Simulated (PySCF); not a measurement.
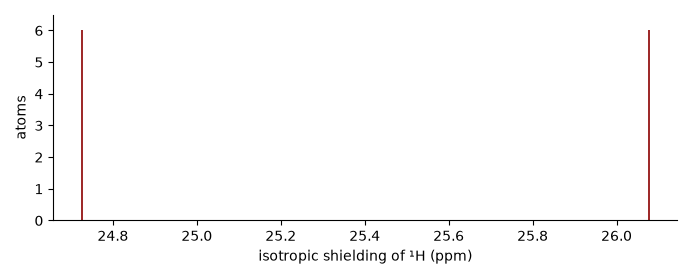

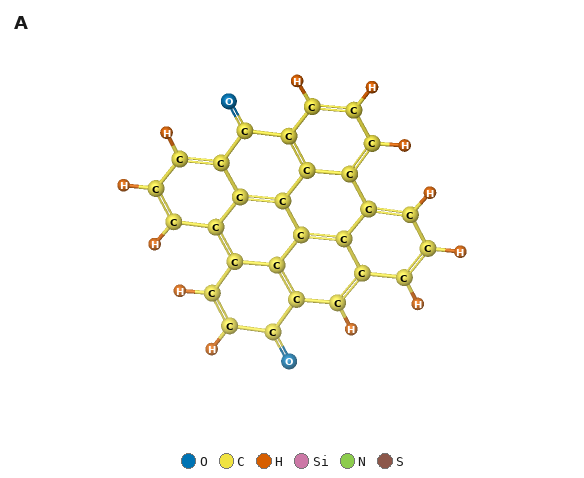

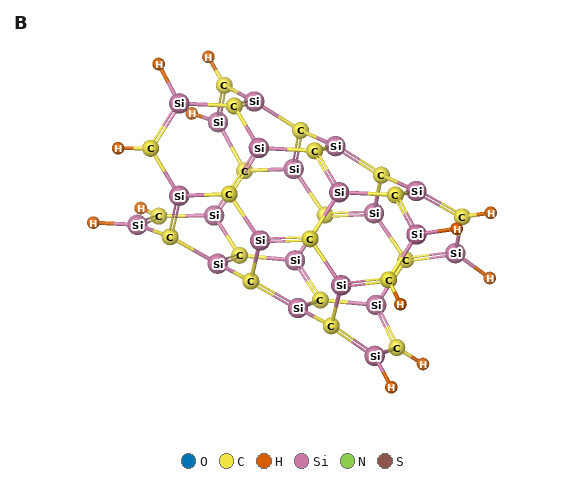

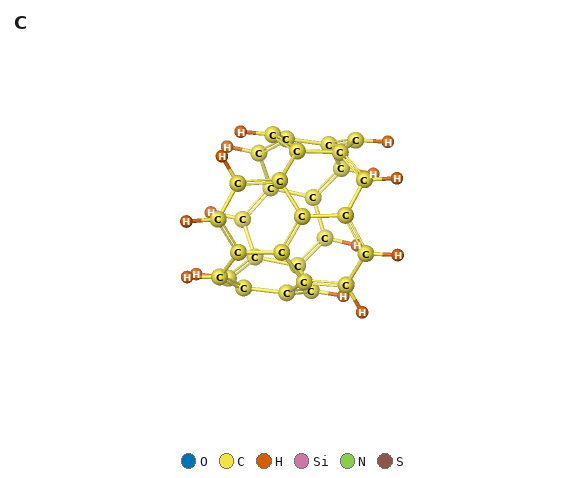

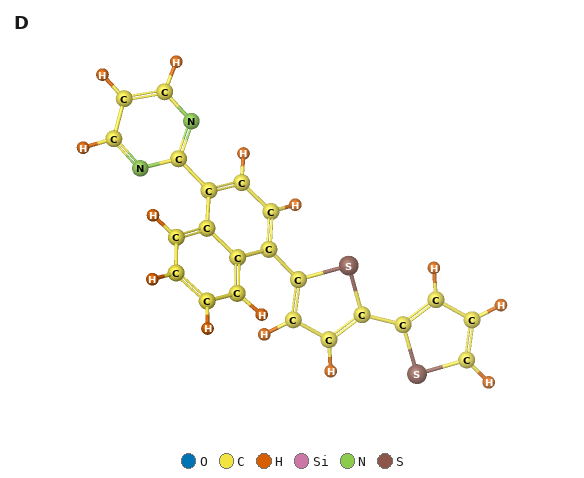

The sticks are computed shieldings of one of the molecules, for one fixed geometry (GFN2-xTB) with near-equal lines merged to their mean. Low shielding means a high chemical shift. Method: GIAO KT3/pcSseg-1 NMR shielding, non-relativistic, gas phase (PySCF 2.14.0).

> Which molecule gives this pattern?

B, `c1[siH]c2[si]3c[siH]c4[si]5c[siH]c6[si]1c1[si]2c2[si]7c8[siH]c[si]9c%10[siH]c[si]%11c%12[siH]c[si]8c8[si]%12c([si]4c3[si]82)[si]2c5[si]6c([si]%10c%112)[si]1c97`. Its 12 H atoms give lines at 24.73 (6 atoms), 26.08 (6 atoms) ppm.

The geometry is semi-empirical. Around Si such bond lengths and angles can be off by a tenth of an ångström or more and by several degrees, and values that hang on the shape move with them.

Cost: 4 timed runs behind this (KT3/pcSseg-1 NMR shielding; inputs of 40 to 54 atoms) took 38 to 56 s of wall time each, on 1 to 8 threads of various AMD EPYC, Arm Neoverse and Intel Xeon processors. The hosts were shared with other jobs.
